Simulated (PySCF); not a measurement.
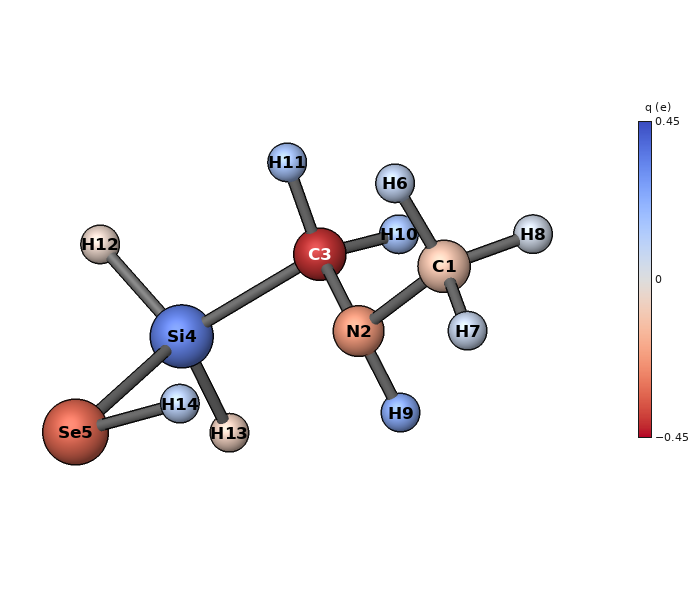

Atoms are coloured by their ESP-fitted charges. The computed structure is the end point of a GFN2-xTB optimisation. No frequency run is at hand to confirm it as a minimum. Level of theory: PBE0/pcSseg-1, gas phase (PySCF 2.14.0).

List the ESP-fitted charges.

```csv
atom,value (e)
C1,−0.11
N2,−0.22
C3,−0.41
Si4,0.33
Se5,−0.32
H6,0.08
H7,0.06
H8,0.04
H9,0.23
H10,0.16
H11,0.15
H12,−0.05
H13,−0.07
H14,0.11
```

The geometry is semi-empirical. Around Se, Si such bond lengths and angles can be off by a tenth of an ångström or more and by several degrees, and values that hang on the shape move with them.

Cost: the PBE0/pcSseg-1 NMR shielding run behind this (14 atoms in its input) took 14 s on one thread of Intel Xeon 6975P-C, with a peak memory of 0.81 GiB. The host was shared with other jobs.
